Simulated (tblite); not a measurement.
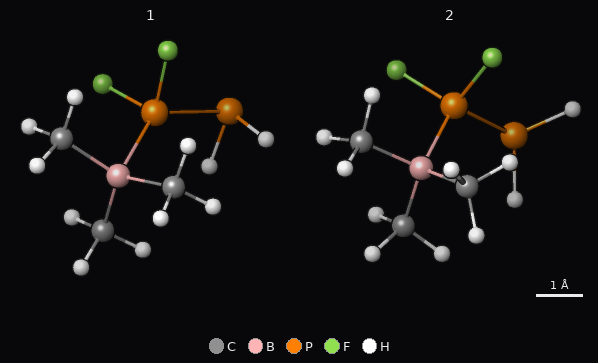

Two geometries of C₃H₁₁BF₂P₂, drawn at one scale. One is the start of a relaxation, the other its converged end. Style: ball-and-stick. Shown from a free direction.

Level of theory: GFN2-xTB geometry optimisation, gas phase in tblite. 

Question: Which of the two is the end point?

Answer: Structure 1 is the relaxed one. Over 133 geometry steps the energy falls by 52.0 kcal/mol. The largest move after the best rigid fit is that of an H atom, 1.07 Å. Largest moves by element: H 1.07 Å, F 0.65 Å, P 0.63 Å, B 0.24 Å, C 0.12 Å. Some distances before and after: B–P 1.886 → 2.068 Å, F–P 1.689 → 1.605 Å, P–P 2.132 → 2.195 Å, C–H 1.134 → 1.088 Å. Bond angles that change, for instance: P–P–H 114.5° → 89.1°, H–P–H 114.1° → 92.3°, P–P–H 110.5° → 89.3°.

Time and hardware: the GFN2-xTB geometry optimisation behind this (19 atoms in its input) took 0.9 s (wall time) on one thread of Arm Neoverse V2, with a peak memory of 0.18 GiB. The host was shared, so the time is rough.
